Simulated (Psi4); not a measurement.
# CCSD(T)/aug-cc-pVDZ run of SiH2F2 (SMILES F[SiH2]F)

Aim: the vertical ionisation energy of SiH2F2 at CCSD(T)/aug-cc-pVDZ, from 2 runs. 

The results are computed with Psi4 1.11.

## 1. Starting point

SiH2F2 has 5 atoms, charge 0, and is taken as a singlet. As SMILES, `F[SiH2]F`. The shape is that of a PBE0-D4/def2-TZVP optimisation.

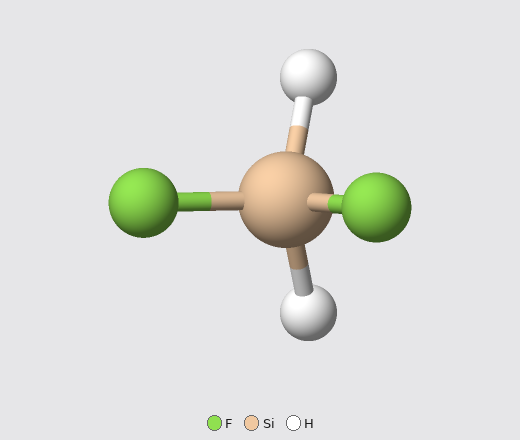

Viewed from a chosen angle; fluorine green, silicon light orange, hydrogen white.

## 2. A single-point energy at CCSD(T)/aug-cc-pVDZ

f2h2si.xyz

```xyz
5
F2H2Si
F     -1.079010     0.538200     0.980720
Si    -0.005220    -0.000540    -0.054090
F      1.247630    -0.520590     0.766910
H     -0.590470    -1.138740    -0.786300
H      0.427070     1.121680    -0.907250
```

run.py

```python
import psi4

psi4.set_memory(2200000000)
psi4.set_num_threads(1)
psi4.core.set_output_file('f2h2si.out', False)

with open('f2h2si.xyz') as f:
    atoms = ''.join(f.readlines()[2:])
geom = psi4.geometry('0 1\n' + atoms + 'symmetry c1')

psi4.set_options({
    'puream': True,
    'e_convergence': 1e-09,
    'd_convergence': 1e-08,
    'scf_type': 'pk',
    'num_frozen_docc': 7,
})

e = psi4.energy('ccsd(t)/aug-cc-pVDZ', molecule=geom)
print(f'total energy {e:.8f} hartree = {e * 27.211386:.5f} eV')
for k, v in sorted(psi4.core.scalar_variables().items()):
    print(f'{k:45s} {v:18.10f}')
```

The run is started by

```
$ python run.py
```

f2h2si.out:

```text
=> Loading Basis Set <=

    Name: AUG-CC-PVDZ
    Role: ORBITAL
    Keyword: BASIS

         ---------------------------------------------------------
                                   SCF
                              RHF Reference
                        1 Threads,   2098 MiB Core
         ---------------------------------------------------------

  ==> Geometry <==

    Molecular point group: c1
    Full point group: C1

    Geometry (in Angstrom), charge = 0, multiplicity = 1:

       Center              X                  Y                   Z               Mass
    ------------   -----------------  -----------------  -----------------  -----------------
         F           -1.121557710394     0.533754293460     0.539737834991    18.998403162730
         SI          -0.047767710394    -0.004985706540    -0.495072165009    27.976926534650
         F            1.205082289606    -0.525035706540     0.325927834991    18.998403162730
         H           -0.633017710394    -1.143185706540    -1.227282165009     1.007825032230
         H            0.384522289606     1.117234293460    -1.348232165009     1.007825032230

  Running in c1 symmetry.

  Rotational constants: A =      0.81893  B =      0.25694  C =      0.21076 [cm^-1]
  Rotational constants: A =  24550.89169  B =   7702.93289  C =   6318.35206 [MHz]
  Nuclear repulsion =  118.741930693433218

  Charge       = 0
  Multiplicity = 1
  Electrons    = 34
  Nalpha       = 17
  Nbeta        = 17

  ==> Algorithm <==

  SCF Algorithm Type is PK.
  DIIS enabled.
  MOM disabled.
  Fractional occupation disabled.
  Guess Type is SAD.
  Energy threshold   = 1.00e-09
  Density threshold  = 1.00e-08
  Integral threshold = 1.00e-12

  ==> Primary Basis <==

  Basis Set: AUG-CC-PVDZ
    Blend: AUG-CC-PVDZ
    Number of shells: 39
    Number of basis functions: 91
    Number of Cartesian functions: 97
    Spherical Harmonics?: true
    Max angular momentum: 2

  ==> Integral Setup <==

  Using in-core PK algorithm.
   Calculation information:
      Number of atoms:                   5
      Number of AO shells:              39
      Number of primitives:            117
      Number of atomic orbitals:        97
      Number of basis functions:        91

      Integral cutoff                 1.00e-12
      Number of threads:                 1

  Performing in-core PK
  Using 17526782 doubles for integral storage.
  We computed 303932 shell quartets total.
  Whereas there are 304590 unique shell quartets.

  ==> DiskJK: Disk-Based J/K Matrices <==

    J tasked:                  Yes
    K tasked:                  Yes
    wK tasked:                  No
    Memory [MiB]:             1573
    Schwarz Cutoff:          1E-12

  Minimum eigenvalue in the overlap matrix is 5.5739894799E-04.
  Reciprocal condition number of the overlap matrix is 7.8783470312E-05.
    Using symmetric orthogonalization.

  ==> Pre-Iterations <==

  SCF Guess: Superposition of Atomic Densities via on-the-fly atomic UHF (no occupation information).

   -------------------------
    Irrep   Nso     Nmo
   -------------------------
     A         91      91
   -------------------------
    Total      91      91
   -------------------------

  ==> Iterations <==

                        Total Energy        Delta E     RMS |[F,P]|

   @RHF iter SAD:  -488.30059512394450   -4.88301e+02   0.00000e+00
   @RHF iter   1:  -489.05308788246180   -7.52493e-01   4.51929e-03 DIIS/ADIIS
   @RHF iter   2:  -489.09641942859884   -4.33315e-02   2.86777e-03 DIIS/ADIIS
   @RHF iter   3:  -489.11708261038893   -2.06632e-02   2.23015e-04 DIIS/ADIIS
   @RHF iter   4:  -489.11742765033802   -3.45040e-04   2.43748e-05 DIIS
   @RHF iter   5:  -489.11743229992942   -4.64959e-06   6.02801e-06 DIIS
   @RHF iter   6:  -489.11743264009266   -3.40163e-07   1.30164e-06 DIIS
   @RHF iter   7:  -489.11743265674858   -1.66559e-08   2.69736e-07 DIIS
   @RHF iter   8:  -489.11743265751988   -7.71308e-10   4.13269e-08 DIIS
   @RHF iter   9:  -489.11743265753648   -1.65983e-11   5.86496e-09 DIIS
  Energy and wave function converged.

  ==> Post-Iterations <==

    Orbital Energies [Eh]
    ---------------------

    Doubly Occupied:

       1A    -68.889564     2A    -26.316224     3A    -26.316217
       4A     -6.225821     5A     -4.334350     6A     -4.332983
       7A     -4.331515     8A     -1.622513     9A     -1.603465
      10A     -0.813238    11A     -0.726050    12A     -0.706141
      13A     -0.702988    14A     -0.669334    15A     -0.652421
      16A     -0.596539    17A     -0.500181

    Virtual:

      18A      0.044041    19A      0.053359    20A      0.054005
      21A      0.061982    22A      0.089512    23A      0.133380
      24A      0.159114    25A      0.167407    26A      0.207925
      27A      0.228657    28A      0.251646    29A      0.253753
      30A      0.262733    31A      0.292427    32A      0.315683
      33A      0.316420    34A      0.339154    35A      0.339262
      36A      0.373440    37A      0.378125    38A      0.383298
      39A      0.403518    40A      0.454849    41A      0.488135
      42A      0.516478    43A      0.548166    44A      0.568190
      45A      0.572332    46A      0.591358    47A      0.674560
      48A      0.681994    49A      0.702162    50A      0.746668
      51A      0.765229    52A      0.867253    53A      0.964635
      54A      1.008607    55A      1.065483    56A      1.223866
      57A      1.272531    58A      1.371422    59A      1.400153
      60A      1.476139    61A      1.479295    62A      1.541738
      63A      1.545278    64A      1.567238    65A      1.580394
      66A      1.594169    67A      1.702262    68A      1.736462
      69A      1.742036    70A      1.745227    71A      1.915207
      72A      1.918677    73A      2.000199    74A      2.087344
      75A      2.208175    76A      2.248709    77A      2.254684
      78A      2.338373    79A      2.404734    80A      3.054513
      81A      3.229377    82A      4.879995    83A      4.882139
      84A      4.917967    85A      4.923584    86A      5.018915
      87A      5.020571    88A      5.027122    89A      5.029648
      90A      5.078316    91A      5.091872

    Final Occupation by Irrep:
              A
    DOCC [    17 ]
    NA   [    17 ]
    NB   [    17 ]

  @RHF Final Energy:  -489.11743265753648

   => Energetics <=

    Nuclear Repulsion Energy =            118.7419306934332184
    One-Electron Energy =                -917.0396395132486305
    Two-Electron Energy =                 309.1802761622789149
    Total Energy =                       -489.1174326575364830

Computation Completed

Properties will be evaluated at   0.000000,   0.000000,   0.000000 [a0]

Properties computed using the SCF density matrix

 Multipole Moments:

 ------------------------------------------------------------------------------------
     Multipole            Electronic (a.u.)      Nuclear  (a.u.)        Total (a.u.)
 ------------------------------------------------------------------------------------

 L = 1.  Multiply by 2.5417464519 to convert [e a0] to [Debye]
 Dipole X            :          0.2456728           -0.3127915           -0.0671187
 Dipole Y            :          0.0256689           -0.0326621           -0.0069932
 Dipole Z            :          2.5463625           -3.2418887           -0.6955262
 Magnitude           :                                                    0.6987922

 ------------------------------------------------------------------------------------

	total time  =          5 seconds =       0.08 minutes
 MINTS: Wrapper to libmints.

   Calculation information:
      Number of threads:                 1
      Number of atoms:                   5
      Number of AO shells:              39
      Number of SO shells:              39
      Number of primitives:            117
      Number of atomic orbitals:        97
      Number of basis functions:        91

      Number of irreps:                  1
      Integral cutoff                 1.00e-12
      Number of functions per irrep: [  91 ]

 OEINTS: Overlap, kinetic, potential, dipole, and quadrupole integrals
         stored in file 35.

      Computing two-electron integrals...done
      Computed 8611545 non-zero two-electron integrals.
        Stored in file 33.

	Wfn Parameters:
	--------------------
	Wavefunction         = CCSD_T
	Number of irreps     = 1
	Number of MOs        = 91
	Number of active MOs = 84
	AO-Basis             = NONE
	Semicanonical        = false
	Reference            = RHF
	Print Level          = 1

	IRREP	# MOs	# FZDC	# DOCC	# SOCC	# VIRT	# FZVR
	-----	-----	------	------	------	------	------
	 A	   91	    7	    10	    0	    74	    0
	Transforming integrals...
	IWL integrals will be deleted.
	(OO|OO)...
	Presorting SO-basis two-electron integrals.
	Sorting File: SO Ints (nn|nn) nbuckets = 1
	Constructing frozen core operators
	Starting first half-transformation.
	Sorting half-transformed integrals.
	First half integral transformation complete.
	Starting second half-transformation.
	Two-electron integral transformation complete.
	(OO|OV)...
	Starting second half-transformation.
	Two-electron integral transformation complete.
	(OO|VV)...
	Starting second half-transformation.
	Two-electron integral transformation complete.
	(OV|OO)...
	Starting first half-transformation.
	Sorting half-transformed integrals.
	First half integral transformation complete.
	Starting second half-transformation.
	Two-electron integral transformation complete.
	(OV|OV)...
	Starting second half-transformation.
	Two-electron integral transformation complete.
	(OV|VV)...
	Starting second half-transformation.
	Two-electron integral transformation complete.
	(VV|OO)...
	Starting first half-transformation.
	Sorting half-transformed integrals.
	First half integral transformation complete.
	Starting second half-transformation.
	Two-electron integral transformation complete.
	(VV|OV)...
	Starting second half-transformation.
	Two-electron integral transformation complete.
	(VV|VV)...
	Starting second half-transformation.
	Two-electron integral transformation complete.
	Frozen core energy     =   -517.02432635150547

	Size of irrep 0 of <ab|cd> integrals:     29.987 (MW) /    239.893 (MB)
	Total:                                    29.987 (MW) /    239.893 (MB)

	Size of irrep 0 of <ia|bc> integrals:      4.052 (MW) /     32.418 (MB)
	Total:                                     4.052 (MW) /     32.418 (MB)

	Size of irrep 0 of tijab amplitudes:       0.548 (MW) /      4.381 (MB)
	Total:                                     0.548 (MW) /      4.381 (MB)

	Nuclear Rep. energy          =    118.74193069343322
	SCF energy                   =   -489.11743265753648
	One-electron energy          =   -164.48433453628070
	Two-electron energy          =     73.64929753681302
	Reference energy             =   -489.11743265753989

	total time  =          6 seconds =       0.10 minutes
            **************************
            *                        *
            *        CCENERGY        *
            *                        *
            **************************

    Nuclear Rep. energy (wfn)     =  118.741930693433218
    SCF energy          (wfn)     = -489.117432657536483
    Reference energy    (file100) = -489.117432657539894

    Input parameters:
    -----------------
    Wave function   =     CCSD_T
    Reference wfn   =     RHF
    Brueckner       =     No
    Memory (Mbytes) =     2200.0
    Maxiter         =     50
    R_Convergence   =     1.0e-07
    E_Convergence   =     1.0e-09
    Restart         =     Yes
    DIIS            =     Yes
    AO Basis        =     NONE
    ABCD            =     NEW
    Cache Level     =     2
    Cache Type      =     LOW
    Print Level     =     1
    Num. of threads =     1
    # Amps to Print =     10
    Print MP2 Amps? =     No
    Analyze T2 Amps =     No
    Print Pair Ener =     No
    Local CC        =     No
    SCS-MP2         =     False
    SCSN-MP2        =     False
    SCS-CCSD        =     False

MP2 correlation energy -0.5124629732245407
                Solving CC Amplitude Equations
                ------------------------------
  Iter             Energy              RMS        T1Diag      D1Diag    New D1Diag    D2Diag
  ----     ---------------------    ---------   ----------  ----------  ----------   --------
     0        -0.512462973224541    0.000e+00    0.000000    0.000000    0.000000    0.109540
     1        -0.515683802860283    6.928e-02    0.011698    0.025128    0.025128    0.131044
     2        -0.527601093111945    2.254e-02    0.010995    0.023597    0.023597    0.137824
     3        -0.530681942904381    9.598e-03    0.012903    0.027583    0.027583    0.141944
     4        -0.530530593598969    1.702e-03    0.013184    0.028282    0.028282    0.142134
     5        -0.530518538576457    7.307e-04    0.013283    0.028476    0.028476    0.142128
     6        -0.530536484979885    2.055e-04    0.013315    0.028558    0.028558    0.142128
     7        -0.530534473758153    7.418e-05    0.013320    0.028571    0.028571    0.142126
     8        -0.530532403459360    2.195e-05    0.013320    0.028572    0.028572    0.142127
     9        -0.530532763316788    7.034e-06    0.013320    0.028572    0.028572    0.142127
    10        -0.530532585516366    2.812e-06    0.013320    0.028572    0.028572    0.142128
    11        -0.530532563777642    7.896e-07    0.013320    0.028572    0.028572    0.142127
    12        -0.530532555510693    2.684e-07    0.013320    0.028572    0.028572    0.142127
    13        -0.530532551194472    9.610e-08    0.013320    0.028572    0.028572    0.142127
    14        -0.530532548638200    2.837e-08    0.013320    0.028572    0.028572    0.142127
    15        -0.530532548312901    1.095e-08    0.013320    0.028572    0.028572    0.142127
    16        -0.530532548417794    4.018e-09    0.013320    0.028572    0.028572    0.142127

    Iterations converged.

    Largest TIA Amplitudes:
              5  10        -0.0214219748
              6  11        -0.0174755349
              3   7        -0.0153807199
              7   7         0.0149790999
              4  21        -0.0133339950
              4  12        -0.0133085945
              7   1        -0.0122444448
              4   6        -0.0108813089
              7  16        -0.0100357071
              2   9        -0.0091691684

    Largest TIjAb Amplitudes:
      8   8   6   6        -0.0179237337
      9   9   6   6        -0.0173908101
      9   9  10  10        -0.0173210594
      8   8   7   7        -0.0172364738
      7   7  52  52        -0.0151782924
      9   9   9   9        -0.0141596343
      8   8   9   9        -0.0131329312
      9   9  10  20        -0.0130789099
      9   9  20  10        -0.0130789099
      4   4  52  52        -0.0125973268

    SCF energy       (wfn)                    = -489.117432657536483
    Reference energy (file100)                = -489.117432657539894

    Opposite-spin MP2 correlation energy      =   -0.381292764874505
    Same-spin MP2 correlation energy          =   -0.131170208350036
    Singles MP2 correlation energy            =   -0.000000000000000
    MP2 correlation energy                    =   -0.512462973224541
      * MP2 total energy                      = -489.629895630764452

    Opposite-spin CCSD correlation energy     =   -0.412810203372139
    Same-spin CCSD correlation energy         =   -0.117722345045656
    Singles CCSD correlation energy           =    0.000000000000000
    CCSD correlation energy                   =   -0.530532548417794
      * CCSD total energy                     = -489.647965205957689

            **************************
            *                        *
            *        CCTRIPLES       *
            *                        *
            **************************

    Wave function   =    CCSD_T
    Reference wfn   =      RHF

    Nuclear Rep. energy (wfn)                =  118.741930693433218
    SCF energy          (wfn)                = -489.117432657536483
    Reference energy    (file100)            = -489.117432657539894
    CCSD energy         (file100)            =   -0.530532548417794
    Total CCSD energy   (file100)            = -489.647965205957689

    Number of ijk index combinations:              220
    Approx. words needed per explicit thread:         1620896
    Number of threads for explicit ijk threading:    1

    MKL num_threads set to 1 for explicit threading.

    (T) energy                                =   -0.011544372103794
      * CCSD(T) total energy                  = -489.659509578061488
```

On the terminal:

```text
total energy -489.65950958 hartree = -13324.31392 eV
(T) CORRECTION ENERGY                              -0.0115443721
CC D1 DIAGNOSTIC                                    0.0285722886
CC D2 DIAGNOSTIC                                    0.1421274010
CC NEW D1 DIAGNOSTIC                                0.0285722886
CC T1 DIAGNOSTIC                                    0.0133202328
CCSD CORRELATION ENERGY                            -0.5305325484
CCSD DOUBLES ENERGY                                -0.5305325484
CCSD ITERATIONS                                    16.0000000000
CCSD OPPOSITE-SPIN CORRELATION ENERGY              -0.4128102034
CCSD SAME-SPIN CORRELATION ENERGY                  -0.1177223450
CCSD SINGLES ENERGY                                 0.0000000000
CCSD TOTAL ENERGY                                -489.6479652060
CCSD(T) CORRELATION ENERGY                         -0.5420769205
CCSD(T) TOTAL ENERGY                             -489.6595095781
CURRENT CORRELATION ENERGY                         -0.5420769205
CURRENT ENERGY                                   -489.6595095781
CURRENT REFERENCE ENERGY                         -489.1174326575
DD SOLVATION ENERGY                                 0.0000000000
HF KINETIC ENERGY                                 488.8425434382
HF POTENTIAL ENERGY                              -977.9599760957
HF TOTAL ENERGY                                  -489.1174326575
HF VIRIAL RATIO                                     2.0005623267
MP2 CORRELATION ENERGY                             -0.5124629732
MP2 DOUBLES ENERGY                                 -0.5124629732
MP2 OPPOSITE-SPIN CORRELATION ENERGY               -0.3812927649
MP2 SAME-SPIN CORRELATION ENERGY                   -0.1311702084
MP2 SINGLES ENERGY                                 -0.0000000000
MP2 TOTAL ENERGY                                 -489.6298956308
NUCLEAR REPULSION ENERGY                          118.7419306934
ONE-ELECTRON ENERGY                              -917.0396395132
PCM POLARIZATION ENERGY                             0.0000000000
PE ENERGY                                           0.0000000000
SCF ITERATION ENERGY                             -489.1174326575
SCF ITERATIONS                                      9.0000000000
SCF TOTAL ENERGY                                 -489.1174326575
TWO-ELECTRON ENERGY                               309.1802761623
```

Wall time 45 s (1 thread of Intel Xeon Platinum 8259CL at 2.50GHz (Skylake/Cascade Lake), shared host); peak memory 0.71 GiB.

(Continued in part 2 of 2.)
